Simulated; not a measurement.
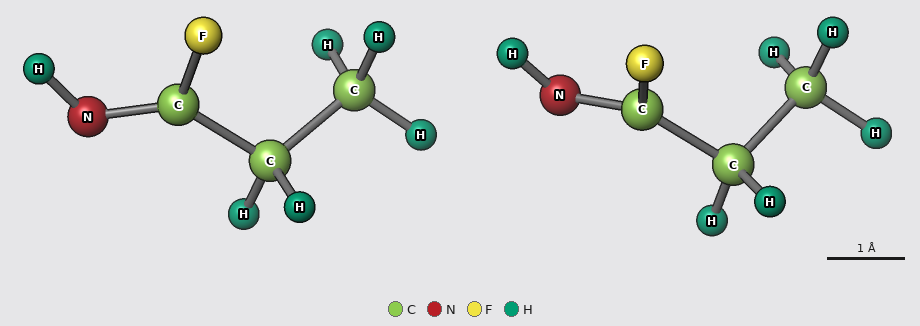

Two geometries of C3H6FN (coarse preliminary run), drawn at one scale. One is the start of a relaxation, the other its converged end. A ball-and-stick model, seen at a tilt.

All numbers below come from RKS PBE-D4/def2-SVP. Set-up: force threshold 0.03 eV/Å; at most 200 steps.

Which of the two is the end point?

Answer. The left one is the relaxed one. The start comes from a force field. The atom that moves furthest after the best rigid fit is the F atom (0.53 Å). Largest moves by element: F 0.53 Å, N 0.35 Å, H 0.32 Å, C 0.12 Å. Among the contacts that change: H–N 0.964 → 1.034 Å, C–H 1.043 → 1.109 Å, C–H 1.166 → 1.107 Å, C–H 1.066 → 1.107 Å. Bond angles that change, for instance: N–C–F 112.4° → 122.5°, C–C–F 119.1° → 111.4°, C–C–C 108.1° → 113.3°. Among other motions, groups turn about C–C by about 30°. After 10 accepted moves (11 points after the start) the energy has fallen by 54.9 kJ/mol. The largest force component goes from 4.7 to 0.025 eV/Å. The line search rejected the trial step at point 6 of the run, counted from 0. Cost: 13 s on 4 threads of Arm Neoverse V1, with other jobs on the host.
